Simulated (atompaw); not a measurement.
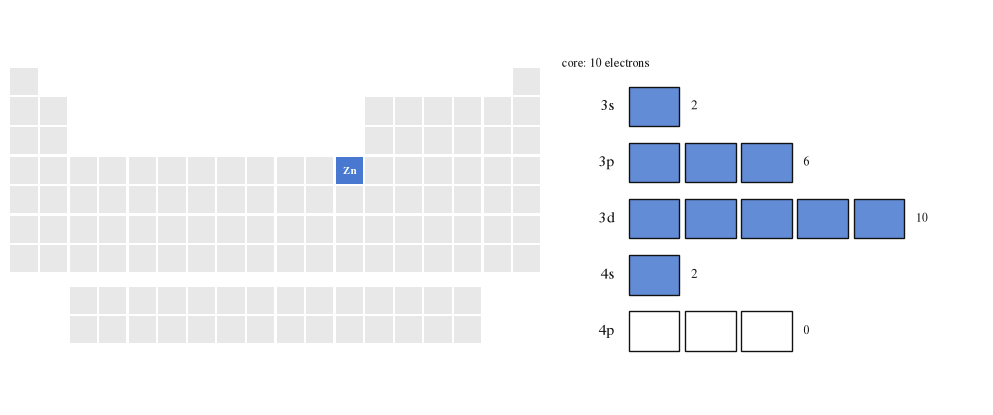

**Figure 1.** Left, the place of zinc in the periodic table; right, the valence shells of the reference configuration: a box for each of the 2l + 1 orbitals, shaded by the share of the shell that is filled, with the electron count at the right.

# Pseudopotential generation for Zn

- system: zinc (Zn, Z = 30), core [Ne], reference valence 3s2 3p6 3d10 4s2 4p0, valence charge 20.
- method: PAW (atompaw) potential, LDA (PW92), non-relativistic, made with atompaw 4.2.0.5

## Input file
```
Zn 30
LDA-PW loggrid 1500 logderivrange -11 5 401
4 4 3 0 0 0
4 1 0
0 0 0
c
c
v
v
c
v
v
v
2
1.35 1.30 1.15 1.15
n
n
y
2.7
n
custom rrkj gramschmidtortho besselshape
3 1 troulliermartins
1.20
1.35
1.00
1.35
1.35
1.35
```

The lines that ask for output files, and the closing END, are left off the end of the input.

Hardware: 1 CPU thread, shared host.

Run as:
```bash
atompaw < Zn.input > Zn.log
```

## The program's output
```
 Completed calculations for Zn (AE)

 Exchange-correlation type: LDA, Perdew-Wang correlation

 Radial integration grid is logarithmic
 r0 =   2.7940573E-04 h =   8.3821719E-03   n =      1500 rmax =   8.0000000E+01

 Non-relativistic calculation

 AEatom converged in  47 iterations
   nz     =  30.00
   delta  =       8.606735048537E-19

 All Electron Orbital energies:
  n  l      occupancy      energy
  1  0      2.0000000E+00 -6.8993968E+02
  2  0      2.0000000E+00 -8.3062525E+01
  3  0      2.0000000E+00 -9.1457293E+00
  4  0      2.0000000E+00 -4.4546837E-01
  2  1      6.0000000E+00 -7.3297435E+01
  3  1      6.0000000E+00 -6.0443750E+00
  4  1      0.0000000E+00 -9.3728791E-02
  3  2      1.0000000E+01 -7.9756332E-01

 Total energy
   Total                    :    -3553.12293234625031

 ---
 Completed calculations for Zn (SC)

 Exchange-correlation type: LDA, Perdew-Wang correlation

 Radial integration grid is logarithmic
 r0 =   2.7940573E-04 h =   8.3821719E-03   n =      1500 rmax =   8.0000000E+01

 Non-relativistic calculation

 SCatom converged in   1 iterations
   nz     =  30.00
   delta  =       9.327388166073E-20

 Valence Electron Orbital energies:
  n  l      occupancy      energy
   3  0      2.0000000E+00 -9.1457293E+00
   4  0      2.0000000E+00 -4.4546837E-01
   3  1      6.0000000E+00 -6.0443750E+00
   4  1      0.0000000E+00 -9.3728791E-02
   3  2      1.0000000E+01 -7.9756332E-01

 Total energy
   Total                    :    -3553.12293234656363
   Valence                  :     -541.71820651438463

 PAW parameters:
       lmax =            2
         rc =    1.3608224614126316
        irc =         1014
   rc_shape =    1.3049563869286900
    rc_vloc =    1.1507436142224188
    rc_core =    1.1507436142224188
   Vloc: Norm-conserving Troullier-Martins with l= 3;e=   1.0000E+00
   Projector type: RRKJ pseudization + Gram-Schmidt ortho.
   Bessel compensation charge shape zeroed at   1.3050E+00

 Number of basis functions     6
 No.   n  nodes  l      Energy         Cp coeff         Occ
  1    3    2    0   -0.9145729E+01  0.1000000E+01  0.2000000E+01
  2    4    3    0   -0.4454684E+00 -0.1806340E+00  0.2000000E+01
  3    3    1    1   -0.6044375E+01  0.1000000E+01  0.6000000E+01
  4    4    2    1   -0.9372879E-01 -0.1254450E+01  0.0000000E+00
  5    3    0    2   -0.7975633E+00  0.1000000E+01  0.1000000E+02
  6  999    1    2    0.2700000E+01  0.9588371E+00  0.0000000E+00

 Eigenvalues of overlap operator (in the basis of projectors):
    1       -6.08594266E+00
    2        6.24374337E-02
    3        6.25606841E-02
    4        2.75745811E+00
    5        2.63713612E+01
    6        4.37732815E+01

The overlap operator has at least one negative eigenvalue!
It might be not positive definite...
Program is stopping.
This probably means that your projectors are too similar
or that your PAW basis is incomplete.
Advice: try to change your input parameters (f.i. : reference energies).
```

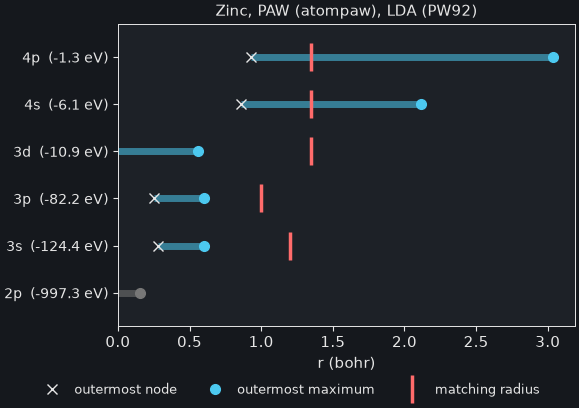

**Figure 2.** Outer shells of the all-electron reference atom: each bar runs from the outermost node (or the nucleus) to the outermost maximum of u(r); the tick is the radius chosen for the pseudo-wave. Shells without a tick have no pseudo-wave of their own. Levels, nodes and maxima are from ld1.x, non-relativistic.

- Radii against the shells: 3s: 1.20 bohr, outside the maximum; 3p: 1.00 bohr, outside the maximum; 3d: 1.35 bohr, outside the maximum; 4s: 1.35 bohr, between node and maximum; 4p: 1.35 bohr, between node and maximum.

## What the run reported

```
 quantity                value
  outcome  ended with an error
wall time                0.6 s
```

## Diagnosis

The generator stopped with the message “atompaw: The overlap operator has at least one negative eigenvalue!”. In words: the overlap operator built from these waves and projectors is not positive definite.
